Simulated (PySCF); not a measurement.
# Two runs on C$_{9}$H$_{5}$N

System: C$_{9}$H$_{5}$N (4-ethynylbenzonitrile), SMILES C#Cc1ccc(C#N)cc1.
Method of run A: GIAO PBE0/pcSseg-1 NMR shielding, non-relativistic, IEF-PCM chloroform (PySCF 2.14.0).

The geometry comes from this level: PBE0-D3(BJ)/def2-SVP. Text and figures count atoms from 1; the logs count them from 0 in places.

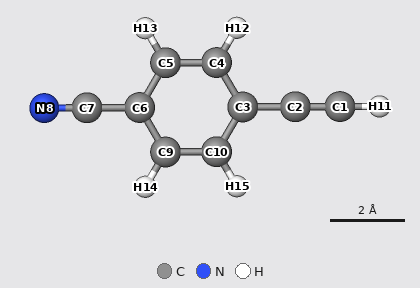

**Figure 1.** The input geometry (ball-and-stick view, seen on its broad side; atoms are numbered from 1 in the order of the input).

**The input, run A**
```
{"job": {"kind": "nmr", "xc": "PBE0", "basis": "pcSseg-1", "solvent": "chloroform", "pop": true}, "charge": 0, "multiplicity": 1}
C      3.675873     0.220211     0.339377
C      2.470223     0.149252     0.227172
C      1.051579     0.063575     0.096196
C      0.220411     1.010744     0.719809
C     -1.158068     0.928580     0.593987
C     -1.733581    -0.105584    -0.160008
C     -3.156215    -0.192904    -0.290679
N     -4.308600    -0.265180    -0.396764
C     -0.910587    -1.054557    -0.785792
C      0.467423    -0.969364    -0.657844
H      4.744165     0.282406     0.437635
H      0.671465     1.813254     1.305564
H     -1.801355     1.664722     1.078990
H     -1.362069    -1.857030    -1.371559
H      1.110502    -1.705418    -1.142900
```

The first line tells a small driver script what to run in PySCF; the rest is the geometry in Å.

Launched with:
```bash
OMP_NUM_THREADS=1 python <driver script> task.json out
```

Hardware: 1 CPU thread, shared host.

**Output (run A)**
```
coarse grid: 13936 points
cycle   1  E = -400.0038318600  dE =  1.717e+00  |g| = 4.591e-01  |ddm| = 4.197e+00
cycle   2  E = -399.9134898142  dE =  9.034e-02  |g| = 8.038e-01  |ddm| = 1.240e+00
cycle   3  E = -400.0513778990  dE = -1.379e-01  |g| = 1.507e-01  |ddm| = 7.620e-01
cycle   4  E = -400.0565268329  dE = -5.149e-03  |g| = 3.406e-02  |ddm| = 1.443e-01
cycle   5  E = -400.0567421844  dE = -2.154e-04  |g| = 1.577e-02  |ddm| = 4.261e-02
cycle   6  E = -400.0567989106  dE = -5.673e-05  |g| = 5.277e-03  |ddm| = 1.664e-02
cycle   7  E = -400.0568055355  dE = -6.625e-06  |g| = 1.442e-03  |ddm| = 4.993e-03
final grid: 138728 points
cycle   8  E = -400.1164454834  dE = -2.886e-05  |g| = 6.357e-03  |ddm| = 6.634e-02
cycle   9  E = -400.1164374702  dE =  8.013e-06  |g| = 8.499e-03  |ddm| = 1.506e-02
cycle  10  E = -400.1164551838  dE = -1.771e-05  |g| = 2.513e-03  |ddm| = 8.505e-03
cycle  11  E = -400.1164567198  dE = -1.536e-06  |g| = 3.728e-04  |ddm| = 2.076e-03
cycle  12  E = -400.1164567520  dE = -3.220e-08  |g| = 1.023e-04  |ddm| = 4.482e-04
cycle  13  E = -400.1164567538  dE = -1.807e-09  |g| = 6.240e-05  |ddm| = 1.344e-04
cycle  14  E = -400.1164567547  dE = -8.234e-10  |g| = 1.727e-05  |ddm| = 5.448e-05
converged SCF energy = -400.1164567547

GIAO shielding tensors (ppm)
atom      isotropic    diamagn.    paramagn.     s11        s22        s33       span
  0 C       90.443     258.450    -168.007     32.791     39.039    199.499    166.709
  1 C       98.477     246.016    -147.539     -8.256      5.034    298.652    306.908
  2 C       52.586     259.332    -206.747    -51.503     39.184    170.077    221.580
  3 C       44.295     248.086    -203.791    -61.316     24.694    169.507    230.823
  4 C       44.478     247.793    -203.315    -63.402     23.161    173.675    237.077
  5 C       68.902     258.410    -189.508    -32.707     71.887    167.527    200.234
  6 C       57.541     256.396    -198.856    -67.167    -51.077    290.866    358.033
  7 N      -41.281     340.973    -382.254   -192.335   -166.100    234.591    426.926
  8 C       44.440     247.805    -203.365    -63.479     23.180    173.617    237.096
  9 C       44.285     248.081    -203.796    -61.339     24.712    169.482    230.821
 10 H       27.366      32.024      -4.657     23.171     23.886     35.041     11.870
 11 H       23.329      29.529      -6.200     19.611     22.914     27.462      7.851
 12 H       23.301      29.007      -5.706     19.705     23.053     27.144      7.439
 13 H       23.299      29.014      -5.714     19.705     23.047     27.147      7.442
 14 H       23.328      29.533      -6.204     19.610     22.912     27.462      7.853
```

The input of run B differs as follows (lines with − go, lines with + come):
```diff
-"solvent": "chloroform"
-"pop": true
+"solvent": "water"
+"pop": false
```

Predict how the results change.

The total energy of run B is 2.3 kcal/mol lower: the change of the electrostatic solvation energy at this fixed geometry, without cavity or dispersion terms. The dipole moment goes from 5.21 to 5.52 D. Of all shieldings, the largest change is that of N8, by +6.3 ppm. The number of SCF iterations is the same.

**Output (run B)**
```
coarse grid: 13936 points
cycle   1  E = -400.0094849154  dE =  1.712e+00  |g| = 4.523e-01  |ddm| = 4.197e+00
cycle   2  E = -399.9316006192  dE =  7.788e-02  |g| = 7.637e-01  |ddm| = 1.175e+00
cycle   3  E = -400.0554825121  dE = -1.239e-01  |g| = 1.458e-01  |ddm| = 7.094e-01
cycle   4  E = -400.0602660635  dE = -4.784e-03  |g| = 3.238e-02  |ddm| = 1.366e-01
cycle   5  E = -400.0604594062  dE = -1.933e-04  |g| = 1.513e-02  |ddm| = 3.926e-02
cycle   6  E = -400.0605118961  dE = -5.249e-05  |g| = 4.861e-03  |ddm| = 1.548e-02
cycle   7  E = -400.0605174855  dE = -5.589e-06  |g| = 1.327e-03  |ddm| = 4.538e-03
final grid: 138728 points
cycle   8  E = -400.1201375178  dE = -2.961e-05  |g| = 6.094e-03  |ddm| = 6.688e-02
cycle   9  E = -400.1201326501  dE =  4.868e-06  |g| = 7.564e-03  |ddm| = 1.391e-02
cycle  10  E = -400.1201465662  dE = -1.392e-05  |g| = 2.289e-03  |ddm| = 7.606e-03
cycle  11  E = -400.1201478378  dE = -1.272e-06  |g| = 3.487e-04  |ddm| = 1.874e-03
cycle  12  E = -400.1201478655  dE = -2.770e-08  |g| = 9.897e-05  |ddm| = 4.098e-04
cycle  13  E = -400.1201478672  dE = -1.709e-09  |g| = 5.763e-05  |ddm| = 1.249e-04
cycle  14  E = -400.1201478679  dE = -6.956e-10  |g| = 1.539e-05  |ddm| = 4.894e-05
converged SCF energy = -400.1201478679

GIAO shielding tensors (ppm)
atom      isotropic    diamagn.    paramagn.     s11        s22        s33       span
  0 C       89.845     258.054    -168.209     32.025     37.903    199.608    167.583
  1 C       98.455     246.336    -147.881     -8.334      5.193    298.506    306.840
  2 C       52.396     259.655    -207.259    -52.216     39.355    170.050    222.266
  3 C       44.080     247.810    -203.730    -61.265     23.468    170.036    231.301
  4 C       43.928     247.417    -203.489    -63.906     21.226    174.463    238.369
  5 C       69.527     258.724    -189.197    -31.713     73.247    167.047    198.760
  6 C       56.365     256.396    -200.031    -68.688    -52.219    290.001    358.688
  7 N      -35.003     341.558    -376.561   -184.402   -156.421    235.815    420.217
  8 C       43.893     247.433    -203.539    -63.981     21.261    174.401    238.382
  9 C       44.070     247.801    -203.730    -61.284     23.479    170.017    231.301
 10 H       27.204      31.893      -4.689     22.969     23.680     34.963     11.993
 11 H       23.236      29.422      -6.186     19.481     22.859     27.369      7.888
 12 H       23.184      28.883      -5.699     19.542     22.966     27.044      7.502
 13 H       23.183      28.891      -5.708     19.542     22.960     27.047      7.504
 14 H       23.235      29.425      -6.189     19.479     22.858     27.369      7.890
```

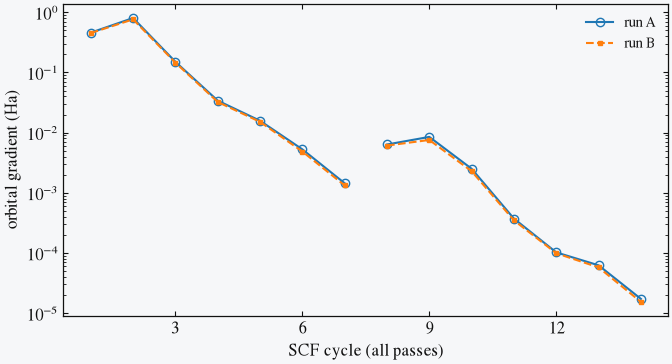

**Figure 2.** Convergence of the two runs: orbital gradient against the SCF cycle. A break in a curve parts two SCF passes (coarse and final grid). Run A takes 14 cycles in all, and run B takes 14.

**The two runs side by side**

```csv
quantity,run A,run B
outcome,converged,converged
total energy (hartree),−400.116457,−400.120148
HOMO (eV),−7.37,−7.36
LUMO (eV),−2.12,−2.11
dipole moment (D),5.21,5.52
shielding of C1 (ppm),90.4,89.8
shielding of C5 (ppm),44.5,43.9
shielding of C6 (ppm),68.9,69.5
shielding of C7 (ppm),57.5,56.4
shielding of N8 (ppm),−41.3,−35.0
shielding of C9 (ppm),44.4,43.9
shielding of C10 (ppm),44.3,44.1
SCF iterations,14,14
basis functions,195,195
wall time (shared host),79 s,85 s
```

Hardware used for the timed runs behind this: one thread of Intel Xeon at 2.5 GHz. The machines were shared with other jobs.
